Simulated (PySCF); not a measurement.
**SnNH$_{4}$F: energy and gradient calculation**

SnNH$_{4}$F, computed with HF/3-21G, RHF (PySCF 2.14.0).

The geometry comes from this level: PBE0-D4/def2-TZVP. Figures and captions count atoms from 1; the log counts them from 0 in places.

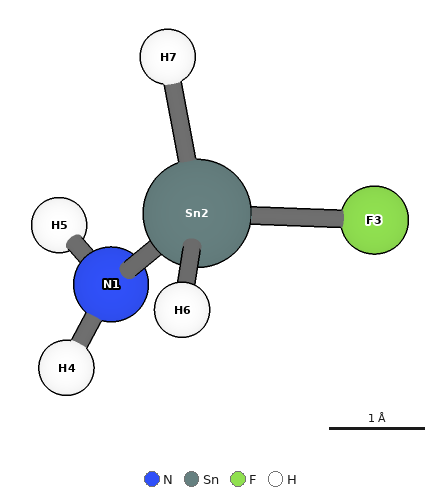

**Figure 1.** The input geometry (ball-and-stick view, seen at a tilt; atoms are numbered from 1 in the order of the input). Sticks mark near contacts. Bond lengths as drawn: F–Sn 1.93 Å, H–N 1.01 Å, H–Sn 1.70 Å and N–Sn 1.99 Å.

## Input file (calc.py)
```python
from pyscf import gto

mol = gto.M(
    atom='''
N   -0.824600   0.088300  -0.943000
Sn   0.497700  -0.065100   0.542900
F    0.233900  -1.827500   1.272400
H   -1.584200   0.741400  -0.829600
H   -0.469500   0.125500  -1.885700
H    0.113100   0.971100   1.833800
H    2.094900  -0.101800  -0.036600
''',
    verbose=3,
    spin=0,
    charge=0,
    basis='3-21g',
    max_memory=1860,
)

mf = mol.RHF()
mf.conv_tol = 1e-10
mf.kernel()
if not mf.converged:
    mf = mf.newton().run(mf.mo_coeff, mf.mo_occ)

etot = mf.e_tot
print('E(%s) = %.9f' % ('HF', etot))
grad = mf.nuc_grad_method().kernel()
dip = mf.dip_moment()
pop, q = mf.mulliken_pop()
```

Run as:
```bash
OMP_NUM_THREADS=1 python calc.py
```

## What the program printed
```
converged SCF energy = -6151.67509240808
E(HF) = -6151.675092408
--------------- RHF gradients ---------------
         x                y                z
0 N    -0.0116740140    -0.0211983428    -0.0001167861
1 Sn     0.0135910688     0.0349320217    -0.0056501867
2 F    -0.0024761703    -0.0141294587     0.0054485763
3 H     0.0034549296     0.0075125109     0.0021057793
4 H     0.0058588461     0.0061576210    -0.0001231685
5 H    -0.0001633462    -0.0089121753    -0.0048153526
6 H    -0.0085913139    -0.0043621767     0.0031511385
----------------------------------------------
Dipole moment(X, Y, Z, Debye):  0.66770,  4.02974, -1.61427
 ** Mulliken pop  **
pop of  0 N 1s            1.98646
pop of  0 N 2s            0.35493
pop of  0 N 3s            1.33970
pop of  0 N 2px           0.57763
pop of  0 N 2py           0.68087
pop of  0 N 2pz           0.53922
pop of  0 N 3px           0.81360
pop of  0 N 3py           1.03153
pop of  0 N 3pz           0.74059
pop of  1 Sn 1s           1.99989
pop of  1 Sn 2s           1.99985
pop of  1 Sn 3s           1.99643
pop of  1 Sn 4s           1.99815
pop of  1 Sn 5s           0.71276
pop of  1 Sn 6s           0.26391
pop of  1 Sn 2px          1.99946
pop of  1 Sn 2py          1.99942
pop of  1 Sn 2pz          1.99944
pop of  1 Sn 3px          1.99871
pop of  1 Sn 3py          1.99861
pop of  1 Sn 3pz          1.99868
pop of  1 Sn 4px          1.98308
pop of  1 Sn 4py          1.98123
pop of  1 Sn 4pz          1.98277
pop of  1 Sn 5px          0.47495
pop of  1 Sn 5py          0.37116
pop of  1 Sn 5pz          0.44436
pop of  1 Sn 6px          0.10680
pop of  1 Sn 6py          0.08184
pop of  1 Sn 6pz          0.09047
pop of  1 Sn 3dxy         1.99981
pop of  1 Sn 3dyz         1.99947
pop of  1 Sn 3dz^2        1.99955
pop of  1 Sn 3dxz         1.99887
pop of  1 Sn 3dx2-y2      1.99913
pop of  1 Sn 4dxy         1.99897
pop of  1 Sn 4dyz         1.99804
pop of  1 Sn 4dz^2        1.99796
pop of  1 Sn 4dxz         1.99573
pop of  1 Sn 4dx2-y2      1.99636
pop of  2 F 1s            1.98433
pop of  2 F 2s            0.43646
pop of  2 F 3s            1.54543
pop of  2 F 2px           0.85804
pop of  2 F 2py           0.75364
pop of  2 F 2pz           0.84144
pop of  2 F 3px           1.08003
pop of  2 F 3py           0.99751
pop of  2 F 3pz           1.06720
pop of  3 H 1s            0.44437
pop of  3 H 2s            0.23760
pop of  4 H 1s            0.44443
pop of  4 H 2s            0.23750
pop of  5 H 1s            0.39394
pop of  5 H 2s            0.87679
pop of  6 H 1s            0.39394
pop of  6 H 2s            0.87697
 ** Mulliken atomic charges  **
charge of    0N =     -1.06454
charge of    1Sn =      1.53415
charge of    2F =     -0.56408
charge of    3H =      0.31803
charge of    4H =      0.31807
charge of    5H =     -0.27074
charge of    6H =     -0.27090
```

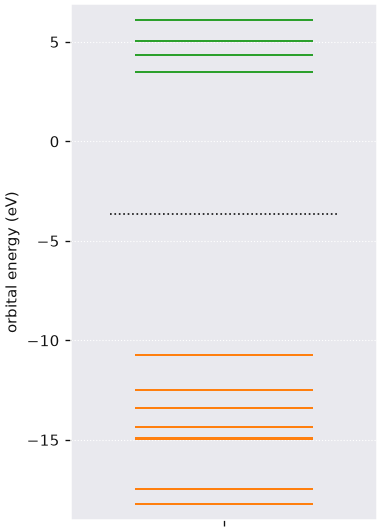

**Figure 2.** Orbital energies near the frontier; the dotted line parts filled from empty levels, and levels within 0.02 eV of each other stand side by side. Highest filled −10.74 eV, lowest empty 3.49 eV, 14.23 eV apart.

## Results in brief

| quantity | value |
| --- | --- |
| outcome | converged |
| total energy | −6151.675092 hartree |
| basis functions | 57 |
| largest force | 1.949 eV/Å |
| HOMO | −10.74 eV |
| LUMO | 3.49 eV |
| dipole moment | 4.39 D |
| hardware | 1 thread of Intel Xeon @ 2.50GHz (Skylake/Cascade Lake), 189 GiB of memory available, shared host |
| wall time | 5.7 s |
| peak memory | 0.13 GiB |

## Remarks

Further notes kept with the run: no relativistic term for heavy atoms.
